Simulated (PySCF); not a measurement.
```xyz
12

F    -1.9246    0.4328   -1.8085
C    -1.7485    0.0646   -0.5465
F    -2.1211   -1.2139   -0.4318
F    -2.5439    0.7966    0.2209
C    -0.2992    0.2304   -0.1312
C     0.4880   -0.8322    0.2783
C     1.7846   -0.4709    0.6184
N     2.2068    0.7896    0.5486
N     1.3964    1.7393    0.1494
N     0.1623    1.4767   -0.1875
H     0.1168   -1.8566    0.3279
H     2.5234   -1.2018    0.9606
```

Geometry: PBE0-D3(BJ)/def2-SVP.

The calculation used CAM-B3LYP/def2-SVPD, SCF density, gas phase in PySCF 2.14.0.

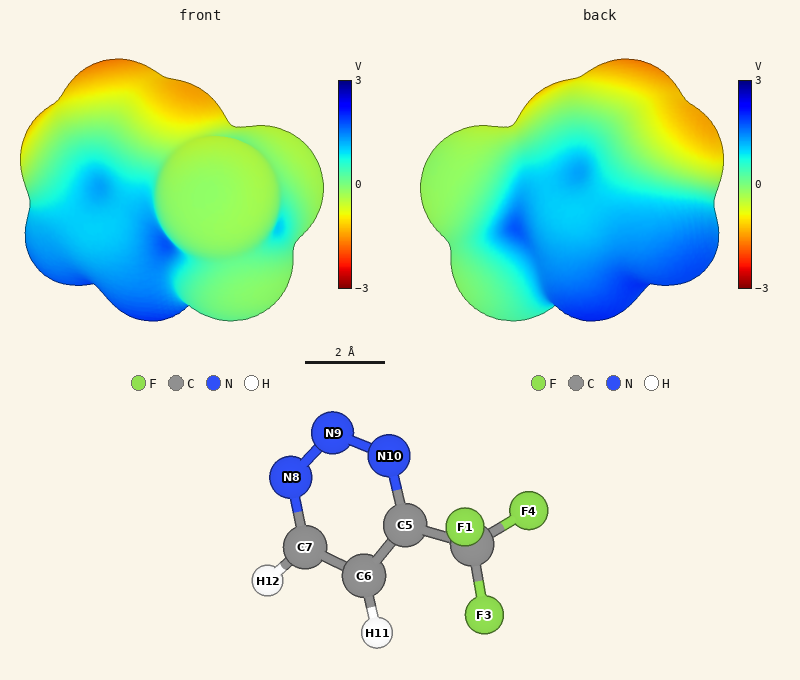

C4H2F3N3 (SMILES FC(F)(F)c1ccnnn1). The electrostatic potential painted on the density surface at 0.002 e/bohr³, seen from the front and from behind; red is negative and blue positive. The bare structure is drawn below in the same view.

**Where is the surface potential most negative and most positive?**

The most negative region (about −1.6 V) lies over N9, the most positive (about +2.0 V) over C6 and H11. N9 is a likely acceptor of a hydrogen bond.

Time and hardware: the TDDFT CAM-B3LYP/def2-SVPD run behind this (12 atoms in its input) took 4 min of wall time on one thread of Arm Neoverse V1, with a peak memory of 1 GiB. The host was shared, so the time is rough.
